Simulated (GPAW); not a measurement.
## GeHClOF: property calculation (part 1 of 2)

GeHClOF, multiplicity 2, computed with PBE/dzp, UKS, scalar-relativistic datasets (GPAW 26.7.0).

The geometry comes from this level: GFN2-xTB.

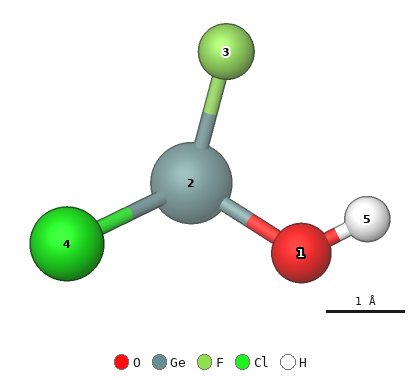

Fig. 1: The structure (ball-and-stick view, seen at a tilt; atoms are numbered from 1 in the order of the input). Sticks mark near contacts. Bond lengths as drawn: Cl–Ge 2.18 Å, F–Ge 1.87 Å, Ge–O 1.77 Å and H–O 0.96 Å.

**Input (mol_sp.py)**
```python
import numpy as np
from ase import Atoms
from ase.units import Debye
from gpaw import GPAW

# Set up the molecule
atoms = Atoms(["O", "Ge", "F", "Cl", "H"],
    positions=[[  0.011390,   1.220390,  -0.060320],
               [ -0.474450,  -0.390820,   0.497670],
               [  1.199950,  -1.217930,   0.525750],
               [ -1.589170,  -1.183250,  -1.196440],
               [  0.852290,   1.571600,   0.233330]])
atoms.center(vacuum=4.5)
atoms.set_initial_magnetic_moments([0.25, 0.25, 0.25, 0.25, 0.0])

# DFT calculator
calculator = GPAW(mode="lcao",
                  xc="PBE",
                  symmetry="off",
                  h=0.2,
                  maxiter=100,
                  basis="dzp",
                  occupations={"name": "fermi-dirac", "width": 0.02, "fixmagmom": True},
                  txt="-")
atoms.calc = calculator

energy = atoms.get_potential_energy()
print(f"Energy = {energy:.5f} eV")
forces = atoms.get_forces()
print("Forces (eV/Ang)")
for symbol, f in zip(atoms.symbols, forces):
    print(f'{symbol:2} {f[0]:9.4f} {f[1]:9.4f} {f[2]:9.4f}')
dipole = atoms.get_dipole_moment() / Debye
print(f"Dipole = {np.linalg.norm(dipole):.3f} D")
```

Command:
```bash
python3 mol_sp.py
```

**Output**
```
__  _  _
 | _ |_)|_||  |
 |__||  | ||/\| - 26.7.0

units:  Angstrom and eV
cores:  1
OpenMP: False

Versions:
  Python: 3.12.14
  ASE:    3.29.0
  Numpy:  2.5.5
  Scipy:  1.18.1
  Libxc:  7.0.0

        _gpaw.cpython-312-aarch64-linux-gnu.so

Input parameters:
  mode=LCAO(),
  basis={'default': 'dzp'},
  h=0.2,
  maxiter=100,
  occupations=Occupations(name='fermi-dirac', width=0.02, fixmagmom=True),
  symmetry=Symmetry(point_group=False, time_reversal=False),
  xc=XC(name='PBE')
        .----------------------------.
       /|                            |
      / |                            |
     /  |                            |
    /   |                            |
   /    |                            |
  /     |                            |
 *      |                            |
 |      |             H              |
 |      |         GeO                |
 |      |             F              |
 |      |                            |
 |      |      Cl                    |
 |      .----------------------------.
 |     /                            /
 |    /                            /
 |   /                            /
 |  /                            /
 | /                            /
 |/                            /
 *----------------------------*

Atoms  # Å, Bohr magnetons
|   | symbol |        x |        y |        z |    initial magnetic moments |
|---|--------|----------|----------|----------|-----------------------------|
| 0 |      O | 6.100560 | 6.938320 | 5.636120 | ( 0.0000,  0.0000,  0.2500) |
| 1 |     Ge | 5.614720 | 5.327110 | 6.194110 | ( 0.0000,  0.0000,  0.2500) |
| 2 |      F | 7.289120 | 4.500000 | 6.222190 | ( 0.0000,  0.0000,  0.2500) |
| 3 |     Cl | 4.500000 | 4.534680 | 4.500000 | ( 0.0000,  0.0000,  0.2500) |
| 4 |      H | 6.941460 | 7.289530 | 5.929770 | ( 0.0000,  0.0000,  0.0000) |

Unit cell  # Å
| periodic |         x |         y |         z |   lengths |    angles |
|----------|-----------|-----------|-----------|-----------|-----------|
|       no | 11.789120 |  0.000000 |  0.000000 | 11.789120 | 90.000000 |
|       no |  0.000000 | 11.789530 |  0.000000 | 11.789530 | 90.000000 |
|       no |  0.000000 |  0.000000 | 10.722190 | 10.722190 | 90.000000 |

Number of symmetries: 1
Symmetry operations  # r_c * U_cc + t_c -> r_c
|   | kind |            matrix            |
|---|------|------------------------------|
| 0 |  E   |  1, 0, 0,  0, 1, 0,  0, 0, 1 |

BZ-sampling:
  Number of BZ points: 1
  Number of IBZ points: 1

  Monkhorst-Pack size: [1, 1, 1]
  Monkhorst-Pack shift: [0, 0, 0]

K-points  # in reciprocal-cell coordinates
|   |                                coordinates |     weight |
|---|--------------------------------------------|------------|
| 0 | (  0.00000000,   0.00000000,   0.00000000) | 1.00000000 |

basis functions: 57
Spin-components: 2 (collinear spins)
Bands:           17
Projectors:      23
Spin-degeneracy: 1
Datatype:        <class 'float'>

  Storage: CPU
  Wave functions: 15_504 bytes (15_504 per core)

Parallelization:
  kpt:    1
  domain: 1
  band:   1

Density:
  Valence electrons: 25.0
  Components: 2
  Grid points: [60 60 52]
  Charge: 0.0  # |e|

Potential:
  Grid points: [60 60 52]

species:
  O:
    name:    Oxygen
    Z:       8.0
    valence: 6
    core:    2
    charge:  0.0  # [|e|]
    file:    O.PBE.gz
    compensation charges:
      type: gauss
      rc: 0.21  # [Å]
      lmax: 2
    cutoffs:
      filter: 1.17  # [Å]
      core: 0.83  # [Å]
    projectors
    | kind |    occ | energy [eV] | rcut [Å] |
    |------|--------|-------------|----------|
    |   2s |  2.000 |     -23.961 |    0.688 |
    |   2p |  4.000 |      -9.029 |    0.598 |
    |    s |        |       3.251 |    0.688 |
    |    p |        |      18.182 |    0.598 |
    |    d |        |       0.000 |    0.619 |

    LCAO basis set for O:
      Name: dzp
      File: O.dzp.basis.gz
      Number of radial functions: 5
      Number of spherical harmonics: 13
        l=0, rc=4.3438 Bohr: 2s-sz confined orbital
        l=1, rc=5.3906 Bohr: 2p-sz confined orbital
        l=0, rc=2.2969 Bohr: 2s-dz split-valence wave
        l=1, rc=2.8906 Bohr: 2p-dz split-valence wave
        l=2, rc=5.3906 Bohr: d-type Gaussian polarization
      Number of RI-basis functions 0

  Ge:
    name:    Germanium
    Z:       32.0
    valence: 4
    core:    28
    charge:  0.0  # [|e|]
    file:    Ge.PBE.gz
    compensation charges:
      type: gauss
      rc: 0.32  # [Å]
      lmax: 2
    cutoffs:
      filter: 1.77  # [Å]
      core: 3.42  # [Å]
    projectors
    | kind |    occ | energy [eV] | rcut [Å] |
    |------|--------|-------------|----------|
    |   4s |  2.000 |     -11.726 |    1.005 |
    |   4p |  2.000 |      -3.896 |    1.005 |
    |    s |        |      15.485 |    1.005 |
    |    p |        |      23.315 |    1.005 |
    |    d |        |       0.000 |    1.005 |

    LCAO basis set for Ge:
      Name: dzp
      File: Ge.dzp.basis.gz
      Number of radial functions: 5
      Number of spherical harmonics: 13
        l=0, rc=6.6406 Bohr: 4s-sz confined orbital
        l=1, rc=8.9688 Bohr: 4p-sz confined orbital
        l=0, rc=3.7500 Bohr: 4s-dz split-valence wave
        l=1, rc=5.3281 Bohr: 4p-dz split-valence wave
        l=2, rc=8.9688 Bohr: d-type Gaussian polarization
      Number of RI-basis functions 0

  F:
    name:    Fluorine
    Z:       9.0
    valence: 7
    core:    2
    charge:  0.0  # [|e|]
    file:    F.PBE.gz
    compensation charges:
      type: gauss
      rc: 0.20  # [Å]
      lmax: 2
    cutoffs:
      filter: 1.14  # [Å]
      core: 0.74  # [Å]
    projectors
    | kind |    occ | energy [eV] | rcut [Å] |
    |------|--------|-------------|----------|
    |   2s |  2.000 |     -29.898 |    0.635 |
    |   2p |  5.000 |     -11.110 |    0.635 |
    |    s |        |      -2.687 |    0.635 |
    |    p |        |      16.102 |    0.635 |
    |    d |        |       0.000 |    0.635 |

    LCAO basis set for F:
      Name: dzp
      File: F.dzp.basis.gz
      Number of radial functions: 5
      Number of spherical harmonics: 13
        l=0, rc=3.8594 Bohr: 2s-sz confined orbital
        l=1, rc=4.8750 Bohr: 2p-sz confined orbital
        l=0, rc=2.0156 Bohr: 2s-dz split-valence wave
        l=1, rc=2.6094 Bohr: 2p-dz split-valence wave
        l=2, rc=4.8750 Bohr: d-type Gaussian polarization
      Number of RI-basis functions 0

  Cl:
    name:    Chlorine
    Z:       17.0
    valence: 7
    core:    10
    charge:  0.0  # [|e|]
    file:    Cl.PBE.gz
    compensation charges:
      type: gauss
      rc: 0.25  # [Å]
      lmax: 2
    cutoffs:
      filter: 1.40  # [Å]
      core: 1.49  # [Å]
    projectors
    | kind |    occ | energy [eV] | rcut [Å] |
    |------|--------|-------------|----------|
    |   3s |  2.000 |     -20.689 |    0.794 |
    |   3p |  5.000 |      -8.594 |    0.794 |
    |    s |        |       6.523 |    0.794 |
    |    p |        |      18.617 |    0.794 |
    |    d |        |       0.000 |    0.794 |

    LCAO basis set for Cl:
      Name: dzp
      File: Cl.dzp.basis.gz
      Number of radial functions: 5
      Number of spherical harmonics: 13
        l=0, rc=5.1719 Bohr: 3s-sz confined orbital
        l=1, rc=6.2656 Bohr: 3p-sz confined orbital
        l=0, rc=2.8281 Bohr: 3s-dz split-valence wave
        l=1, rc=3.5156 Bohr: 3p-dz split-valence wave
        l=2, rc=6.2656 Bohr: d-type Gaussian polarization
      Number of RI-basis functions 0

  H:
    name:    Hydrogen
    Z:       1.0
    valence: 1
    core:    0
    charge:  0.0  # [|e|]
    file:    H.PBE.gz
    compensation charges:
      type: gauss
      rc: 0.15  # [Å]
      lmax: 2
    cutoffs:
      filter: 0.85  # [Å]
      core: 0.53  # [Å]
    projectors
    | kind |    occ | energy [eV] | rcut [Å] |
    |------|--------|-------------|----------|
    |   1s |  1.000 |      -6.494 |    0.476 |
    |    s |        |      20.717 |    0.476 |
    |    p |        |       0.000 |    0.476 |

    LCAO basis set for H:
      Name: dzp
      File: H.dzp.basis.gz
      Number of radial functions: 3
      Number of spherical harmonics: 5
        l=0, rc=6.4219 Bohr: 1s-sz confined orbital
        l=0, rc=3.6094 Bohr: 1s-dz split-valence wave
        l=1, rc=6.4219 Bohr: p-type Gaussian polarization
      Number of RI-basis functions 0

Reference energy: -74420.010497  # eV

eigensolver:
  <gpaw.new.lcao.eigensolver.LCAOEigensolver object at 0xf19bd0c6b740>
density mixing:
  MSR1-Mixer
  Pratt-step length: 0.05
  Maximum mixing coefficient: 0.75
  Old densities: 10
  SVD Regularization: 0.005
  Good broyden scale: 1.0
  Trust region scale: 1.0
  Backstep threshold: 4.0
  History deletion threshold: 6.0
  Fourier metric: weight=20.0, sigma=0.015

occupation numbers:
  Fixed magnetic moment: 1.000
  Fermi-Dirac:
    width: 0.0200  # eV

FastPoissonSolver using
    Stencil: 6*3+1=19 point O(h^6) finite-difference Laplacian
    FFT axes: []
    FST axes: [np.int64(2), np.int64(0), np.int64(1)]

xc functional:
  name: PBE with 2 nearest neighbor stencil
interpolation: tri-quintic # 5. degree polynomial

        .----------------------------.
       /|                            |
      / |                            |
     /  |                            |
    /   |                            |
   /    |                            |
  /     |                            |
 *      |                            |
 |      |             H              |
 |      |         GeO                |
 |      |             F              |
 |      |                            |
 |      |      Cl                    |
 |      .----------------------------.
 |     /                            /
 |    /                            /
 |   /                            /
 |  /                            /
 | /                            /
 |/                            /
 *----------------------------*
```

Timing: the GPAW run behind this (5 atoms in its input) took 22 s of wall time on one thread of Arm Neoverse N1. The host was shared with other jobs, which can slow a run.
